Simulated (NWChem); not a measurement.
# Run report: SiCl$_{2}$OF, energy and gradient calculation

System: SiCl$_{2}$OF, multiplicity 2, SMILES [O][Si](F)(Cl)Cl.
Method: PBE0/cc-pVDZ, UKS (NWChem 7.3.0).

The geometry comes from this level: PBE0-D4/def2-TZVP.

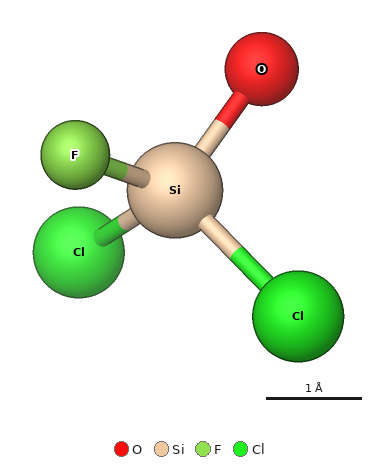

**Figure 1.** The structure (ball-and-stick view, seen at a tilt). Bond lengths as drawn: Cl–Si 2.01 Å, F–Si 1.57 Å and O–Si 1.64 Å.

**The input**
```python
from ase import Atoms
from ase.calculators.nwchem import NWChem

system = Atoms(['O', 'Si', 'F', 'Cl', 'Cl'], positions=[
    [1.205200, -1.120900, 0.351000],
    [0.002000, -0.037300, 0.071900],
    [-0.944500, 0.175500, 1.311100],
    [-1.088600, -0.815800, -1.428500],
    [0.875700, 1.725000, -0.347000],
])

calc = NWChem(
    label='input',
    theory='dft',
    memory='2200 mb',
    basis='cc-pVDZ',
    basispar='spherical bse',
    dft={'xc': 'pbe0', 'mult': '2', 'grid': 'xfine', 'convergence': 'energy 1e-08', 'iterations': '100', 'mulliken': None},
)
system.calc = calc

forces = system.get_forces()
print("Total energy (eV):", round(system.get_potential_energy(), 6))
print("forces (eV/A):")
for s, f in zip(system.symbols, forces):
    print(f"{s:2s} {f[0]:10.5f} {f[1]:10.5f} {f[2]:10.5f}")
```

**File input.nwi**
```
title "input"

permanent_dir input

scratch_dir input

start input

geometry units angstrom nocenter noautosym noautoz
  O  1.2052000000000000e+00 -1.1209000000000000e+00 3.5099999999999998e-01
  Si 2.0000000000000000e-03 -3.7300000000000000e-02 7.1900000000000006e-02
  F  -9.4450000000000001e-01 1.7549999999999999e-01 1.3110999999999999e+00
  Cl -1.0886000000000000e+00 -8.1579999999999997e-01 -1.4285000000000001e+00
  Cl 8.7570000000000003e-01 1.7250000000000001e+00 -3.4699999999999998e-01
end

memory 2200 mb

basis spherical bse noprint
   * library cc-pVDZ
end

dft
  xc pbe0
  mult 2
  grid xfine
  convergence energy 1e-08
  iterations 100
  mulliken
end

task dft gradient
```

Hardware: 1 thread of Intel Xeon @ 2.90GHz (Ice Lake), 192 GiB of memory available, shared host.

Run as:
```bash
export ASE_NWCHEM_COMMAND="nwchem PREFIX.nwi > PREFIX.nwo"
python run.py
```

**Log**
```
Total energy (eV): -37673.802427
forces (eV/A):
O     0.91171   -0.80728    0.18466
Si    0.41009    0.19078   -1.16137
F    -1.24395    0.29753    1.58215
Cl   -0.33851   -0.22615   -0.46599
Cl    0.26061    0.54518   -0.13946
```

**Key numbers**

| quantity | value |
| --- | --- |
| outcome | converged |
| total energy | −1384.486714 hartree |
| basis functions | 82 |
| largest force | 2.034 eV/Å |
| ⟨S²⟩ | 0.753 |
| dipole moment | 0.75 D |
| wall time | 2.7 min |
| peak memory | 0.13 GiB |
